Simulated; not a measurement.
**C3H11AlO: geometry relaxation (part 2 of 3)**

Continued. System: C3H11AlO. Method: RKS PBE0-D4/def2-TZVP. The geometry is a transition state displaced along its imaginary mode. The reaction was set up to form Al1–O6 and C2–H5 and to break Al1–C2 and H5–O6 (atoms counted from 1 in the order of the input); sticks are drawn by distance alone.

Geometry of the input (Å):
```
Al -0.2641  0.2222  -0.2425
C  1.5796  -0.3546  0.9021
C  -0.0581  -0.4479  -2.0645
C  -1.8225  -0.1166  0.8850
H  1.1979  0.6829  0.6256
O  0.5096  1.8543  0.0620
H  2.4946  -0.4876  0.3480
H  1.0485  -1.3529  0.8356
H  1.7876  -0.2661  1.9794
H  -0.1801  -1.5295  -2.1687
H  -0.8364  0.0182  -2.6827
H  0.9041  -0.1717  -2.5040
H  -2.6622  0.4711  0.4936
H  -1.6723  0.1981  1.9225
H  -2.1485  -1.1592  0.8978
H  0.1225  2.4394  0.7109
```

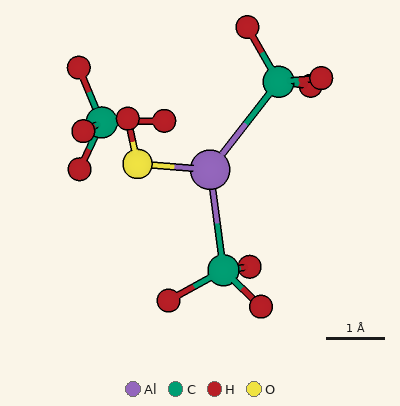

The geometry at step 12 of the log (ball-and-stick view, seen at a tilt).

Trajectory as extended XYZ, continued
```
16
Properties=species:S:1:pos:R:3:forces:R:3 step=4 energy=-11929.64482
Al   -0.4190    0.4994   -0.3292   -0.2302  -0.1067  -0.0778
C     1.7359   -0.5299    0.9739   -0.2413  -0.1165  -0.1905
C    -0.0455   -0.3884   -2.0211    0.0219  -0.0250  -0.0958
C    -1.8290   -0.0829    0.8986   -0.0736  -0.0031   0.0044
H     1.4790    0.5170    0.7659    0.1365  -0.0403   0.0572
O     0.2085    2.0862   -0.1521   -0.3386   0.4892   0.2877
H     2.6281   -0.7673    0.3933   -0.0653  -0.0749   0.0918
H     0.9262   -1.2342    0.7019    0.3586   0.2089   0.1510
H     1.9201   -0.5975    2.0435    0.0340  -0.1292   0.0332
H    -0.1357   -1.4804   -1.9969   -0.0133   0.0971   0.0567
H    -0.7789   -0.0265   -2.7549    0.0579  -0.0457   0.0069
H     0.9432   -0.1421   -2.4203   -0.0243   0.0126   0.0185
H    -2.7607    0.4223    0.6067    0.0329  -0.0519   0.0559
H    -1.6389    0.1889    1.9419    0.0095   0.0103  -0.0307
H    -2.0356   -1.1592    0.8699    0.0556   0.0853  -0.0370
H    -0.1977    2.6948    0.4790    0.2797  -0.3100  -0.3315
16
Properties=species:S:1:pos:R:3:forces:R:3 step=5 energy=-11929.68862
Al   -0.5492    0.5434   -0.3853    0.4104   0.9076  -0.2796
C     1.7708   -0.5740    0.9926    0.1458  -0.0869   0.1718
C    -0.0411   -0.3471   -2.0270   -0.1420  -0.0961  -0.1476
C    -1.8564   -0.0506    0.8946   -0.3666  -0.1382   0.2030
H     1.5598    0.4862    0.8180    0.0167  -0.0578  -0.0114
O     0.0592    2.1590   -0.2634    0.0357  -0.7071  -0.4345
H     2.6294   -0.8671    0.3874   -0.0623   0.0318   0.0045
H     0.9303   -1.2288    0.7476   -0.0145   0.0498  -0.0213
H     2.0013   -0.7083    2.0525   -0.0283   0.0270  -0.0964
H    -0.1234   -1.4292   -1.9099    0.0508  -0.1267  -0.1144
H    -0.7194   -0.0609   -2.8430    0.0470  -0.0399   0.0953
H     0.9704   -0.1065   -2.3633    0.0005   0.0044   0.0846
H    -2.8465    0.3879    0.7030    0.1423  -0.0542  -0.0180
H    -1.5971    0.2033    1.9264    0.0278  -0.0250  -0.0065
H    -1.9712   -1.1347    0.8307   -0.0922  -0.0983   0.1028
H    -0.2168    2.7275    0.4389   -0.1710   0.4096   0.4674
16
Properties=species:S:1:pos:R:3:forces:R:3 step=6 energy=-11929.69712
Al   -0.6811    0.6584   -0.4821    0.5098  -0.0748   0.2324
C     1.8002   -0.6030    1.0035   -0.0921  -0.0760  -0.0514
C    -0.0694   -0.3380   -2.0368   -0.1824   0.0419  -0.2423
C    -1.8739   -0.0533    0.8863   -0.2687   0.0205  -0.0130
H     1.6623    0.4589    0.7846    0.0258  -0.0348   0.0135
O     0.0275    2.2074   -0.2739   -0.1660  -0.1192  -0.1088
H     2.6725   -0.9654    0.4576   -0.0606   0.0081   0.0295
H     0.9210   -1.1840    0.6960    0.1816   0.0774   0.0758
H     1.9501   -0.7312    2.0757   -0.0077  -0.0044  -0.0267
H    -0.0752   -1.4218   -1.8712   -0.0237   0.1079   0.0140
H    -0.7200   -0.1438   -2.9012    0.0990  -0.0678   0.0366
H     0.9431   -0.0416   -2.3287   -0.0537   0.0091   0.0374
H    -2.9022    0.3026    0.7316    0.0701  -0.0758   0.0687
H    -1.5784    0.2598    1.8938   -0.0012   0.0030  -0.0631
H    -1.9085   -1.1498    0.8740   -0.0004   0.1186  -0.0261
H    -0.1679    2.7448    0.4908   -0.0298   0.0663   0.0236
16
Properties=species:S:1:pos:R:3:forces:R:3 step=7 energy=-11929.72664
Al   -0.5887    0.6028   -0.4290   -0.0048   0.1719  -0.0057
C     1.8384   -0.6109    1.0366   -0.0441   0.1129  -0.0553
C    -0.0815   -0.3362   -2.0608   -0.0012   0.0132   0.0185
C    -1.8847   -0.0568    0.8847    0.0513  -0.0022  -0.0143
H     1.7108    0.4572    0.8204   -0.0046  -0.1399   0.0129
O     0.0240    2.2019   -0.2735   -0.0505  -0.2937  -0.1115
H     2.6873   -0.9827    0.4630   -0.0237  -0.0046   0.0292
H     0.9500   -1.1918    0.7664    0.0680   0.0493   0.0332
H     2.0198   -0.7290    2.1045    0.0030  -0.0233  -0.0155
H    -0.0993   -1.4237   -1.9433    0.0091   0.0158   0.0107
H    -0.7692   -0.0954   -2.8797    0.0032   0.0120   0.0284
H     0.9189   -0.0440   -2.3918   -0.0018  -0.0084   0.0017
H    -2.8863    0.3374    0.6804    0.0072   0.0140  -0.0179
H    -1.6283    0.2487    1.9039    0.0010  -0.0083  -0.0071
H    -1.9676   -1.1479    0.8746    0.0114   0.0131  -0.0005
H    -0.2437    2.7706    0.4436   -0.0234   0.0784   0.0931
16
Properties=species:S:1:pos:R:3:forces:R:3 step=8 energy=-11929.72803
Al   -0.6052    0.6122   -0.4407    0.0157   0.0765  -0.0267
C     1.8358   -0.6135    1.0420   -0.0039  -0.1254   0.0139
C    -0.0812   -0.3284   -2.0619   -0.0396  -0.0113  -0.0452
C    -1.8817   -0.0545    0.8803   -0.0485  -0.0126   0.0059
H     1.6876    0.4402    0.8062   -0.0013   0.0971  -0.0052
O     0.0066    2.2049   -0.2913   -0.0895   0.0948   0.2343
H     2.6761   -0.9886    0.4589   -0.0075   0.0010   0.0143
H     0.9501   -1.2083    0.8030    0.0193   0.0154   0.0129
H     2.0420   -0.7136    2.1079   -0.0011   0.0116  -0.0313
H    -0.1007   -1.4148   -1.9337    0.0060   0.0107  -0.0119
H    -0.7622   -0.0926   -2.8895    0.0359  -0.0112   0.0560
H     0.9228   -0.0401   -2.3855   -0.0083  -0.0012   0.0085
H    -2.8893    0.3370    0.6904    0.0632  -0.0160   0.0000
H    -1.6144    0.2428    1.8992   -0.0020  -0.0046  -0.0104
H    -1.9570   -1.1462    0.8608   -0.0058   0.0149   0.0079
H    -0.2295    2.7637    0.4540    0.0673  -0.1397  -0.2230
16
Properties=species:S:1:pos:R:3:forces:R:3 step=9 energy=-11929.72946
Al   -0.6186    0.6243   -0.4515   -0.0278  -0.0564  -0.0027
C     1.8567   -0.6282    1.0568    0.0043  -0.0601   0.0192
C    -0.0862   -0.3195   -2.0676   -0.0182  -0.0088  -0.0258
C    -1.8855   -0.0539    0.8751   -0.0185  -0.0061  -0.0142
H     1.7388    0.4280    0.8124   -0.0158   0.0679  -0.0122
O    -0.0200    2.2156   -0.2991    0.0084   0.0563   0.0454
H     2.6744   -1.0368    0.4650    0.0010  -0.0090   0.0025
H     0.9476   -1.1943    0.8413    0.0025   0.0064   0.0044
H     2.0794   -0.7219    2.1196   -0.0005   0.0020  -0.0187
H    -0.1000   -1.4051   -1.9364    0.0038  -0.0034  -0.0033
H    -0.7669   -0.0902   -2.8959    0.0153  -0.0015   0.0265
H     0.9165   -0.0275   -2.3907   -0.0005   0.0044   0.0038
H    -2.8933    0.3365    0.6892    0.0289  -0.0085   0.0001
H    -1.6155    0.2417    1.8933    0.0037   0.0031  -0.0001
H    -1.9590   -1.1452    0.8540   -0.0041   0.0051   0.0007
H    -0.2683    2.7767    0.4342    0.0173   0.0085  -0.0254
16
Properties=species:S:1:pos:R:3:forces:R:3 step=10 energy=-11929.73015
Al   -0.6090    0.6172   -0.4446    0.0022  -0.0024  -0.0045
C     1.8454   -0.6209    1.0508    0.0106   0.0004  -0.0043
C    -0.0811   -0.3229   -2.0644   -0.0010  -0.0033  -0.0052
C    -1.8824   -0.0585    0.8755   -0.0063  -0.0035  -0.0026
H     1.7270    0.4365    0.8023   -0.0022   0.0014   0.0019
O    -0.0053    2.2091   -0.2882   -0.0064  -0.0192  -0.0019
H     2.6541   -1.0358    0.4508   -0.0042  -0.0013   0.0025
H     0.9322   -1.1861    0.8517   -0.0052   0.0006   0.0045
H     2.0821   -0.7086    2.1107   -0.0009   0.0014  -0.0059
H    -0.0946   -1.4090   -1.9384    0.0027  -0.0029  -0.0003
H    -0.7644   -0.0892   -2.8883    0.0002   0.0009   0.0037
H     0.9204   -0.0292   -2.3895    0.0005   0.0025   0.0020
H    -2.8864    0.3373    0.6853    0.0029  -0.0006  -0.0001
H    -1.6152    0.2350    1.8951    0.0016   0.0010  -0.0001
H    -1.9619   -1.1492    0.8528   -0.0016  -0.0020   0.0001
H    -0.2609    2.7743    0.4384    0.0071   0.0269   0.0104
16
Properties=species:S:1:pos:R:3:forces:R:3 step=11 energy=-11929.73030
Al   -0.6095    0.6169   -0.4440   -0.0012   0.0060   0.0030
C     1.8453   -0.6209    1.0508    0.0100   0.0011  -0.0036
C    -0.0809   -0.3230   -2.0641    0.0005   0.0006  -0.0044
C    -1.8834   -0.0600    0.8751   -0.0035  -0.0048  -0.0033
H     1.7261    0.4361    0.8011   -0.0016   0.0014   0.0016
O    -0.0071    2.2089   -0.2866    0.0097  -0.0334  -0.0311
H     2.6525   -1.0368    0.4496   -0.0033  -0.0012   0.0014
H     0.9316   -1.1864    0.8550   -0.0070   0.0000   0.0034
H     2.0844   -0.7069    2.1103    0.0000   0.0014  -0.0041
H    -0.0924   -1.4092   -1.9382    0.0021  -0.0014   0.0021
H    -0.7650   -0.0906   -2.8877   -0.0002   0.0016   0.0043
H     0.9199   -0.0275   -2.3898    0.0004   0.0023   0.0018
H    -2.8871    0.3367    0.6851    0.0021  -0.0007  -0.0003
H    -1.6159    0.2329    1.8947    0.0011   0.0009   0.0007
H    -1.9634   -1.1506    0.8516   -0.0021  -0.0013   0.0001
H    -0.2549    2.7803    0.4371   -0.0069   0.0275   0.0285
16
Properties=species:S:1:pos:R:3:forces:R:3 step=12 energy=-11929.73072
Al   -0.6095    0.6146   -0.4403   -0.0127  -0.0100   0.0097
C     1.8436   -0.6181    1.0490    0.0053   0.0060   0.0148
C    -0.0753   -0.3218   -2.0595    0.0029  -0.0087  -0.0042
C    -1.8909   -0.0648    0.8726    0.0041   0.0118  -0.0044
H     1.7273    0.4403    0.8039   -0.0010  -0.0009  -0.0065
O    -0.0008    2.2039   -0.2878   -0.0017   0.0010   0.0052
H     2.6212   -1.0456    0.4181   -0.0037  -0.0022  -0.0056
H     0.9150   -1.1719    0.8938   -0.0037  -0.0001  -0.0014
H     2.1236   -0.7045    2.0985    0.0020  -0.0022  -0.0020
H    -0.0769   -1.4078   -1.9328    0.0015  -0.0041  -0.0038
H    -0.7619   -0.0949   -2.8823   -0.0023  -0.0019  -0.0006
H     0.9227   -0.0167   -2.3850    0.0013   0.0008  -0.0002
H    -2.8928    0.3361    0.6810    0.0059  -0.0011  -0.0014
H    -1.6265    0.2229    1.8946    0.0011   0.0009  -0.0031
H    -1.9751   -1.1551    0.8448    0.0035   0.0032  -0.0054
H    -0.2437    2.7837    0.4313   -0.0026   0.0075   0.0087
16
Properties=species:S:1:pos:R:3:forces:R:3 step=13 energy=-11929.72440 accepted=F
Al   -0.6052    0.6085   -0.4320   -0.0317  -0.0183   0.0269
C     1.8379   -0.6115    1.0457    0.0055  -0.2887   0.0478
C    -0.0551   -0.3214   -2.0482    0.0226  -0.0222  -0.0066
C    -1.9068   -0.0729    0.8619    0.0180   0.0226  -0.0047
H     1.7433    0.4495    0.7994   -0.0026  -0.0243  -0.0171
O     0.0063    2.1956   -0.2770   -0.0140   0.0601   0.0527
H     2.5100   -1.0932    0.3189   -0.2553   0.1582   0.2794
H     0.8552   -1.1182    1.0285    0.3885   0.1732   0.0177
H     2.2531   -0.6918    2.0613   -0.1334  -0.0215  -0.3288
H    -0.0285   -1.4075   -1.9209   -0.0002   0.0129  -0.0045
H    -0.7502   -0.1120   -2.8684   -0.0013  -0.0056  -0.0069
H     0.9341    0.0105   -2.3756   -0.0105  -0.0089  -0.0047
H    -2.9033    0.3377    0.6628    0.0045  -0.0003  -0.0019
H    -1.6526    0.2018    1.8904   -0.0016  -0.0018  -0.0144
H    -1.9986   -1.1622    0.8203    0.0038   0.0051  -0.0021
H    -0.2397    2.7872    0.4328    0.0077  -0.0403  -0.0327
16
Properties=species:S:1:pos:R:3:forces:R:3 step=14 energy=-11929.73114
Al   -0.6082    0.6129   -0.4373   -0.0004  -0.0071   0.0081
C     1.8420   -0.6149    1.0444   -0.0020  -0.0048  -0.0014
C    -0.0687   -0.3240   -2.0550    0.0034  -0.0004  -0.0017
C    -1.8947   -0.0653    0.8697    0.0044   0.0037  -0.0044
H     1.7386    0.4436    0.7929   -0.0003  -0.0107  -0.0006
O    -0.0005    2.2019   -0.2780   -0.0036   0.0182   0.0125
H     2.5956   -1.0628    0.3981   -0.0117   0.0043   0.0035
H     0.8991   -1.1530    0.9172    0.0135   0.0091   0.0041
H     2.1459   -0.6984    2.0875    0.0012   0.0002  -0.0042
H    -0.0611   -1.4100   -1.9273   -0.0001   0.0028   0.0012
H    -0.7594   -0.1038   -2.8763   -0.0004  -0.0029  -0.0043
H     0.9260   -0.0109   -2.3831   -0.0017  -0.0006  -0.0015
H    -2.8943    0.3389    0.6753   -0.0033   0.0003   0.0006
H    -1.6323    0.2196    1.8930   -0.0010  -0.0007  -0.0013
H    -1.9812   -1.1553    0.8382   -0.0002   0.0009   0.0001
H    -0.2469    2.7816    0.4406    0.0022  -0.0123  -0.0106
16
Properties=species:S:1:pos:R:3:forces:R:3 step=15 energy=-11929.73088 accepted=F
Al   -0.6016    0.6110   -0.4291   -0.0125   0.0129  -0.0209
C     1.8407   -0.6144    1.0397   -0.0215  -0.1384  -0.0107
C    -0.0536   -0.3227   -2.0467    0.0153   0.0020   0.0024
C    -1.9049   -0.0666    0.8602    0.0079  -0.0069   0.0091
H     1.7496    0.4416    0.7717    0.0034  -0.0185   0.0062
O    -0.0014    2.2029   -0.2630   -0.0024   0.0090   0.0166
H     2.5265   -1.1041    0.3423   -0.1046   0.0728   0.1163
H     0.8687   -1.1247    1.0033    0.1631   0.0854   0.0136
H     2.2260   -0.6833    2.0605   -0.0389  -0.0013  -0.1244
H    -0.0214   -1.4077   -1.9117    0.0014   0.0096  -0.0004
H    -0.7553   -0.1240   -2.8645    0.0023  -0.0015   0.0070
H     0.9318    0.0099   -2.3844   -0.0096  -0.0063   0.0001
H    -2.9003    0.3434    0.6577   -0.0053   0.0055  -0.0029
H    -1.6511    0.2130    1.8871   -0.0049  -0.0016   0.0042
H    -1.9970   -1.1559    0.8236    0.0012  -0.0009   0.0010
H    -0.2567    2.7816    0.4536    0.0051  -0.0216  -0.0175
16
Properties=species:S:1:pos:R:3:forces:R:3 step=16 energy=-11929.70949 accepted=F
Al   -0.5685    0.5993   -0.4121   -0.2688   0.2183  -0.3448
C     1.8447   -0.6190    1.0502    0.0138   0.1119  -0.0323
C    -0.0669   -0.3144   -2.0620   -0.0445  -0.0194   0.0337
C    -1.8955   -0.0543    0.8588   -0.0767  -0.1256   0.1346
H     1.7316    0.4319    0.7843    0.0527   0.1463   0.0410
O    -0.0167    2.2121   -0.2752    0.1614  -0.2291  -0.1673
H     2.5671   -1.0703    0.3802    0.1422  -0.0852  -0.0742
H     0.9015   -1.1456    0.9500   -0.2410  -0.1875   0.0223
H     2.1765   -0.6959    2.0831    0.0196   0.0233   0.0322
H    -0.0591   -1.3953   -1.9079    0.0523  -0.1119  -0.0420
H    -0.7573   -0.1242   -2.8959    0.0334   0.0604   0.2023
H     0.9260   -0.0102   -2.3982    0.0653  -0.0039  -0.0217
H    -2.9045    0.3411    0.6751    0.1759   0.0153  -0.0733
H    -1.6378    0.2216    1.8853   -0.0021   0.0051   0.0492
H    -1.9798   -1.1450    0.8293   -0.0089  -0.0148   0.0100
H    -0.2614    2.7683    0.4551   -0.0745   0.1968   0.2304
16
Properties=species:S:1:pos:R:3:forces:R:3 step=17 energy=-11929.73139
Al   -0.6108    0.6150   -0.4400    0.0041   0.0003   0.0072
C     1.8456   -0.6165    1.0483   -0.0022  -0.0008  -0.0044
C    -0.0683   -0.3227   -2.0562   -0.0017   0.0000  -0.0035
C    -1.8970   -0.0647    0.8660   -0.0033   0.0029  -0.0032
H     1.7471    0.4428    0.7991   -0.0026  -0.0040  -0.0003
O    -0.0036    2.2043   -0.2779   -0.0034   0.0017   0.0019
H     2.5813   -1.0715    0.3869   -0.0030  -0.0001   0.0008
H     0.8951   -1.1445    0.9398    0.0034   0.0041   0.0048
H     2.1693   -0.7036    2.0850    0.0027   0.0001  -0.0021
H    -0.0560   -1.4082   -1.9245    0.0010   0.0002   0.0007
H    -0.7603   -0.1089   -2.8782    0.0020  -0.0021   0.0016
H     0.9249   -0.0066   -2.3857    0.0020   0.0007  -0.0028
H    -2.8972    0.3387    0.6723    0.0010  -0.0007   0.0003
H    -1.6347    0.2197    1.8895   -0.0003   0.0005   0.0009
H    -1.9826   -1.1547    0.8340   -0.0002  -0.0002  -0.0007
H    -0.2527    2.7816    0.4415    0.0005  -0.0028  -0.0011
16
Properties=species:S:1:pos:R:3:forces:R:3 step=18 energy=-11929.73186
Al   -0.6097    0.6162   -0.4389    0.0054   0.0077  -0.0013
C     1.8452   -0.6176    1.0475   -0.0042  -0.0402  -0.0033
C    -0.0611   -0.3216   -2.0532    0.0001  -0.0018  -0.0020
C    -1.9017   -0.0639    0.8607   -0.0059  -0.0016   0.0031
H     1.7486    0.4409    0.7952    0.0030   0.0047   0.0016
O    -0.0047    2.2062   -0.2721   -0.0027  -0.0116  -0.0050
H     2.5460   -1.0876    0.3573   -0.0282   0.0163   0.0289
H     0.8823   -1.1330    0.9852    0.0381   0.0179   0.0089
H     2.2131   -0.7013    2.0708   -0.0099   0.0017  -0.0381
H    -0.0370   -1.4063   -1.9153    0.0025   0.0024  -0.0007
H    -0.7580   -0.1206   -2.8744    0.0020  -0.0006   0.0049
H     0.9277    0.0031   -2.3877   -0.0007  -0.0001  -0.0005
H    -2.9010    0.3403    0.6641    0.0016   0.0005  -0.0015
H    -1.6432    0.2189    1.8856   -0.0007   0.0002   0.0003
H    -1.9881   -1.1538    0.8271    0.0001  -0.0002  -0.0005
H    -0.2584    2.7803    0.4481   -0.0005   0.0047   0.0050
16
Properties=species:S:1:pos:R:3:forces:R:3 step=19 energy=-11929.73181 accepted=F
Al   -0.6077    0.6160   -0.4358    0.0054   0.0157  -0.0127
C     1.8437   -0.6169    1.0445   -0.0014  -0.1120  -0.0109
C    -0.0505   -0.3215   -2.0479   -0.0022  -0.0032  -0.0032
C    -1.9083   -0.0639    0.8546   -0.0092  -0.0090   0.0086
H     1.7593    0.4421    0.7895    0.0006   0.0017   0.0012
O    -0.0069    2.2072   -0.2637    0.0002  -0.0181  -0.0084
H     2.4940   -1.1107    0.3178   -0.0836   0.0579   0.1037
H     0.8629   -1.1080    1.0413    0.1265   0.0566   0.0128
H     2.2675   -0.7010    2.0483   -0.0431  -0.0039  -0.1089
H    -0.0123   -1.4052   -1.9040    0.0032   0.0075  -0.0013
H    -0.7524   -0.1347   -2.8687    0.0072  -0.0002   0.0134
H     0.9333    0.0139   -2.3867   -0.0037  -0.0010   0.0006
H    -2.9063    0.3412    0.6530    0.0041   0.0012  -0.0029
H    -1.6555    0.2173    1.8814   -0.0019   0.0004   0.0011
H    -1.9953   -1.1537    0.8190   -0.0011  -0.0009   0.0008
H    -0.2656    2.7780    0.4573   -0.0009   0.0073   0.0060
```

Run time: the PBE0-D4/def2-TZVP run behind this (16 atoms in its input) needed 74 s (wall time) on 8 threads of Arm Neoverse V1. Launch command: `dft run in.yaml --threads 8 --pin off --events-out ev --progress --plain --max-ram 19148MiB`. The host was shared with other jobs. The program was a development build.
